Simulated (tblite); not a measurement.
```xyz
16
charge 0, multiplicity 1
B     2.7945   -0.6815   -0.3286
N     1.8082    0.2848   -0.1680
C     0.4228    0.1791   -0.0333
C    -0.2420   -1.0457   -0.0244
C    -1.6161   -1.0935    0.1106
C    -2.3554    0.0706    0.2405
C    -1.7039    1.2917    0.2372
C    -0.3299    1.3462    0.1020
H     3.9017   -0.3092   -0.4155
H     2.5322   -1.8190   -0.3753
H     2.0970    1.2550   -0.1401
H     0.3219   -1.9580   -0.1221
H    -2.1160   -2.0509    0.1174
H    -3.4290    0.0268    0.3436
H    -2.2666    2.2079    0.3412
H     0.1731    2.3047    0.1033
```

Work out the structure from the coordinates.

It has 16 atoms: 6 carbon, 8 hydrogen, 1 boron and 1 nitrogen (C₆H₈BN). As SMILES it reads `BNc1ccccc1`. Independent rings (smallest set): 1 of 6 members, 1 of them aromatic. Among its groups: B–H bond. All atoms lie on one plane. Coordination: 1 B trigonal planar; 1 N trigonal planar; 6 C trigonal planar.

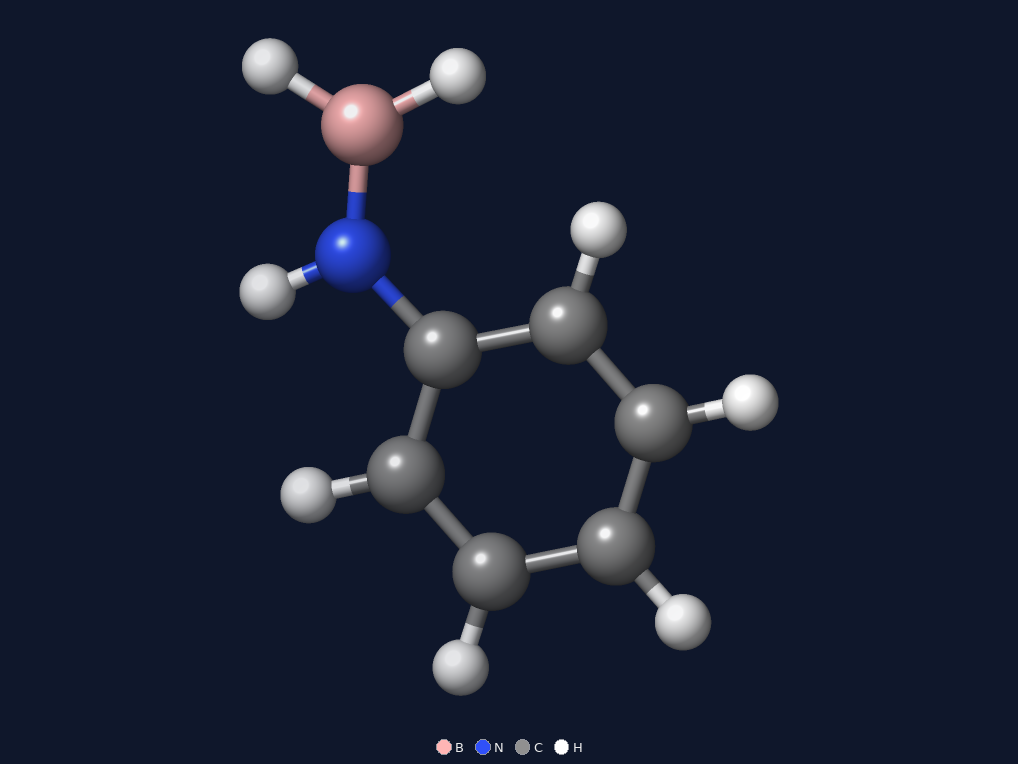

The picture comes from a calculation with tblite.

Run time: the GFN2-xTB harmonic vibrations run behind this (16 atoms in its input) needed 0.43 s of wall time on one thread of Arm Neoverse V1, with a peak memory of 0.18 GiB. The host was shared, so the time is rough.
